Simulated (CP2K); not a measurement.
**HF/3-21G run of [NH2]− (SMILES [NH2-])**

Aim: the energy change on altering one bond length of [NH2]− at HF/3-21G, from 2 runs. 

Program for the calculation: CP2K 2026.2.

4 further runs of the same task are left out: 4 set aside as unsound or not needed.

**1. The structure to begin with**

The species is [NH2]− (3 atoms), meant as a singlet with charge -1. SMILES: `[NH2-]`. The coordinates come from a PBE0-D4/def2-TZVPD relaxation.

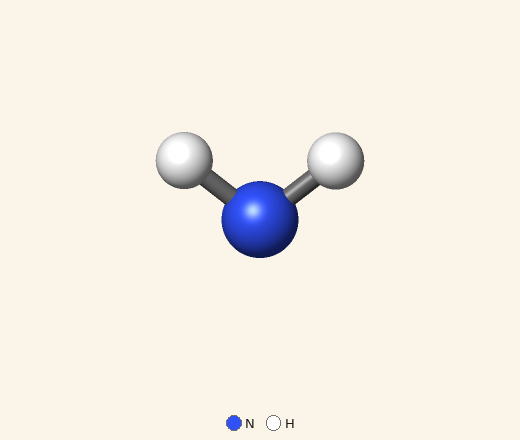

The structure, seen from a chosen angle (nitrogen blue, hydrogen white).

**2. The energy at HF/3-21G**

qs.inp reads:

```
&GLOBAL
    PROJECT_NAME qs
    RUN_TYPE ENERGY
    PRINT_LEVEL MEDIUM
&END GLOBAL

&FORCE_EVAL
    METHOD Quickstep
    &DFT
        BASIS_SET_FILE_NAME ./3_21g.basis
        POTENTIAL_FILE_NAME POTENTIAL
        CHARGE -1
        &QS
            METHOD GAPW
            EPS_DEFAULT 1.0E-10
        &END QS
        &MGRID
            CUTOFF 280
            REL_CUTOFF 50
            NGRIDS 4
        &END MGRID
        &POISSON
            PERIODIC NONE
            POISSON_SOLVER WAVELET
        &END POISSON
        &SCF
            SCF_GUESS ATOMIC
            EPS_SCF 1.0E-07
            MAX_SCF 150
            ADDED_MOS 5
            &DIAGONALIZATION
                ALGORITHM STANDARD
            &END DIAGONALIZATION
            &MIXING
                METHOD DIRECT_P_MIXING
                ALPHA 0.4
            &END MIXING
        &END SCF
        &XC
            &XC_FUNCTIONAL NONE
            &END XC_FUNCTIONAL
            &HF
                FRACTION 1
                &SCREENING
                    EPS_SCHWARZ 1.0E-10
                &END SCREENING
                &MEMORY
                    MAX_MEMORY 1050
                &END MEMORY
            &END HF
        &END XC
        &PRINT
            &MOMENTS
                PERIODIC F
                REFERENCE COM
                MAX_MOMENT 1
            &END MOMENTS
            &MO ON
                ENERGIES T
                OCCUPATION_NUMBERS T
                NDIGITS 6
                &EACH
                    QS_SCF 0
                &END EACH
                ADD_LAST NUMERIC
            &END MO
            &LOWDIN ON
            &END LOWDIN
            &HIRSHFELD OFF
            &END HIRSHFELD
            &MO_MOLDEN ON
                NDIGITS 8
            &END MO_MOLDEN
        &END PRINT
    &END DFT
    &SUBSYS
        &CELL
            ABC 11.4 11.4 11.4
            PERIODIC NONE
        &END CELL
        &COORD
            N      0.342200    -0.203000     0.168700
            H      0.125500     0.801200     0.156000
            H     -0.467700    -0.598200    -0.324700
        &END COORD
        &TOPOLOGY
            &CENTER_COORDINATES
            &END CENTER_COORDINATES
        &END TOPOLOGY
        &KIND N
            BASIS_SET 3-21G
            POTENTIAL ALL
            LEBEDEV_GRID 194
            RADIAL_GRID 100
        &END KIND
        &KIND H
            BASIS_SET 3-21G
            POTENTIAL ALL
            LEBEDEV_GRID 194
            RADIAL_GRID 100
        &END KIND
    &END SUBSYS
&END FORCE_EVAL
```

Command:

```console
$ OMP_NUM_THREADS=1 cp2k.psmp -i qs.inp > qs.out 2>&1
```

The log of the run:

```text
CP2K| version string:                                       CP2K version 2026.2
[...]
 GLOBAL| Method name                                                        CP2K
[...]
 GLOBAL| Run type                                                         ENERGY
[...]
 DFT| Spin restricted Kohn-Sham (RKS) calculation                            RKS
 DFT| Multiplicity                                                             1
[...]
 DFT| Charge                                                                  -1
[...]
 QS| Method:                                                                GAPW
[...]
 QS| Density cutoff [a.u.]:                                                140.0
[...]
 QS| Relative density cutoff [a.u.]:                                        25.0
[...]
                             - Atoms:                                          3
[...]
                             - Spherical basis functions:                     13
[...]
 Number of electrons:                                                         10
[...]
     1 P_Mix/Diag. 0.40E+00    1.0     0.55554870       -58.8011297219 -5.88E+01
[...]
    14 DIIS/Diag.  0.24E-07    0.6     0.00000001       -55.1338936627 -1.29E-12
  *** SCF run converged in    14 steps ***
[...]
  Overlap energy of the core charge distribution:               0.00000024186392
  Self energy of the core charge distribution:                -50.62052466092338
  Core Hamiltonian energy:                                     -5.83301610119505
  Hartree energy:                                              17.33488795725814
  Exchange-correlation energy:                                  0.00000000000000
  Hartree-Fock Exchange energy:                                -7.59729951340328
[...]
                     Mulliken Population Analysis
 #  Atom  Element  Kind  Atomic population                           Net charge
       1     N        1          8.042593                             -1.042593
       2     H        2          0.978698                              0.021302
       3     H        2          0.978709                              0.021291
 # Total charge                             10.000000                 -1.000000
[...]
  Dipole moment [Debye]
    X= -0.1116534E+01 Y=  0.6624056E+00 Z= -0.5504306E+00  Total=      1.4101074
 ENERGY| Total FORCE_EVAL ( QS ) energy [hartree]            -55.133893662659318
[...]
```

It took 9.9 s on 1 thread of Arm Neoverse V1, shared host; peak memory 0.71 GiB.

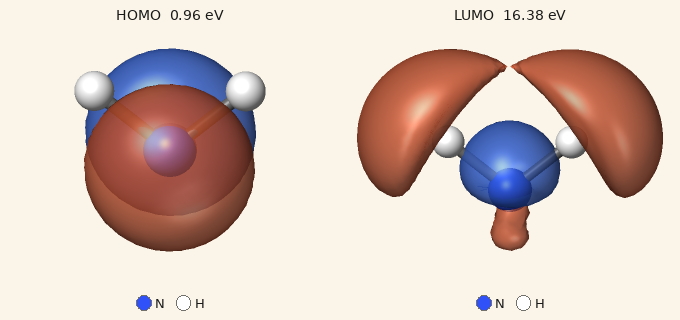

Frontier orbitals of this run, surfaces at ±0.2 Å^-3/2.

**3. The distorted shape, same level**

mol.inp reads:

```
&GLOBAL
  PROJECT_NAME mol
  RUN_TYPE ENERGY
  PRINT_LEVEL MEDIUM
&END GLOBAL
&FORCE_EVAL
  METHOD QUICKSTEP
  &DFT
    BASIS_SET_FILE_NAME ./3_21g.basis
    POTENTIAL_FILE_NAME POTENTIAL
    CHARGE -1
    &QS
      METHOD GAPW
      EPS_DEFAULT 1.0E-10
    &END QS
    &MGRID
      CUTOFF 280
      REL_CUTOFF 50
      NGRIDS 4
    &END MGRID
    &POISSON
      PERIODIC NONE
      POISSON_SOLVER WAVELET
    &END POISSON
    &SCF
      SCF_GUESS ATOMIC
      EPS_SCF 1.0E-07
      MAX_SCF 100
      ADDED_MOS 3
      &DIAGONALIZATION
        ALGORITHM STANDARD
      &END DIAGONALIZATION
      &MIXING
        METHOD DIRECT_P_MIXING
        ALPHA 0.4
      &END MIXING
    &END SCF
    &XC
      &XC_FUNCTIONAL NONE
      &END XC_FUNCTIONAL
      &HF
        FRACTION 1
        &SCREENING
          EPS_SCHWARZ 1.0E-10
        &END SCREENING
        &MEMORY
          MAX_MEMORY 1050
        &END MEMORY
      &END HF
    &END XC
    &PRINT
      &MOMENTS
        PERIODIC F
        REFERENCE COM
        MAX_MOMENT 1
      &END MOMENTS
      &MO ON
        ENERGIES T
        OCCUPATION_NUMBERS T
        NDIGITS 6
        &EACH
          QS_SCF 0
        &END EACH
        ADD_LAST NUMERIC
      &END MO
      &LOWDIN ON
      &END LOWDIN
      &HIRSHFELD OFF
      &END HIRSHFELD
    &END PRINT
  &END DFT
  &SUBSYS
    &CELL
      ABC 11.6 11.6 11.6
      PERIODIC NONE
    &END CELL
    &COORD
      N      0.374704    -0.353627     0.170605
      H      0.125500     0.801200     0.156000
      H     -0.435196    -0.748827    -0.322795
    &END COORD
    &TOPOLOGY
      &CENTER_COORDINATES
      &END CENTER_COORDINATES
    &END TOPOLOGY
    &KIND N
      BASIS_SET 3-21G
      POTENTIAL ALL
      LEBEDEV_GRID 194
      RADIAL_GRID 100
    &END KIND
    &KIND H
      BASIS_SET 3-21G
      POTENTIAL ALL
      LEBEDEV_GRID 194
      RADIAL_GRID 100
    &END KIND
  &END SUBSYS
&END FORCE_EVAL
```

Command:

```console
$ OMP_NUM_THREADS=1 cp2k.psmp -i mol.inp > mol.out 2>&1
```

The log of the run:

```text
CP2K| version string:                                       CP2K version 2026.2
[...]
 GLOBAL| Method name                                                        CP2K
[...]
 GLOBAL| Run type                                                         ENERGY
[...]
 DFT| Spin restricted Kohn-Sham (RKS) calculation                            RKS
 DFT| Multiplicity                                                             1
[...]
 DFT| Charge                                                                  -1
[...]
 QS| Method:                                                                GAPW
[...]
 QS| Density cutoff [a.u.]:                                                140.0
[...]
 QS| Relative density cutoff [a.u.]:                                        25.0
[...]
                             - Atoms:                                          3
[...]
                             - Spherical basis functions:                     13
[...]
 Number of electrons:                                                         10
[...]
     1 P_Mix/Diag. 0.40E+00    1.0     0.55496056       -58.6377633180 -5.86E+01
[...]
    18 DIIS/Diag.  0.68E-07    0.6     0.00000003       -55.1286313950  1.42E-14
  *** SCF run converged in    18 steps ***
[...]
  Overlap energy of the core charge distribution:               0.00000012158173
  Self energy of the core charge distribution:                -50.62052466092338
  Core Hamiltonian energy:                                     -6.00709210321773
  Hartree energy:                                              17.50469964373411
  Exchange-correlation energy:                                  0.00000000000000
  Hartree-Fock Exchange energy:                                -7.53116720406406
[...]
                     Mulliken Population Analysis
 #  Atom  Element  Kind  Atomic population                           Net charge
       1     N        1          7.947461                             -0.947461
       2     H        2          1.095951                             -0.095951
       3     H        2          0.956588                              0.043412
 # Total charge                             10.000000                 -1.000000
[...]
  Dipole moment [Debye]
    X= -0.1018889E+01 Y= -0.8871401E-03 Z= -0.5673693E+00  Total=      1.1662092
 ENERGY| Total FORCE_EVAL ( QS ) energy [hartree]            -55.128631395011425
[...]
```

Run time: 12 s. Hardware: 1 thread of Arm Neoverse V1, shared host; peak memory 0.71 GiB.

**4. Results**

At HF/3-21G:

| quantity | value |
| --- | --- |
| first shape: total energy | -55.13389 Eh |
| first shape: HOMO energy | 0.96 eV |
| first shape: LUMO energy | 16.38 eV |
| first shape: HOMO–LUMO gap (to an unbound level, set by the basis) | 15.42 eV |
| distorted shape: total energy | -55.12863 Eh |
| distorted shape: HOMO energy | 0.57 eV |
| distorted shape: LUMO energy | 15.81 eV |
| distorted shape: HOMO–LUMO gap (to an unbound level, set by the basis) | 15.23 eV |
| energy change with the N1–H2 bond stretched from 1.027 to 1.181 Å | 0.143 eV |

In words: With the N1–H2 bond stretched from 1.027 to 1.181 Å the energy rises by 0.14 eV (13.8 kJ/mol). The first shape isn't relaxed at this level, so the change isn't measured from a minimum. The HOMO (first shape) lies at positive energy, 0.96 eV: the electron is unbound at this level or held by a compact basis; values depend on the basis. The HOMO (distorted shape) lies at positive energy, 0.57 eV: the electron is unbound at this level or held by a compact basis; values depend on the basis.
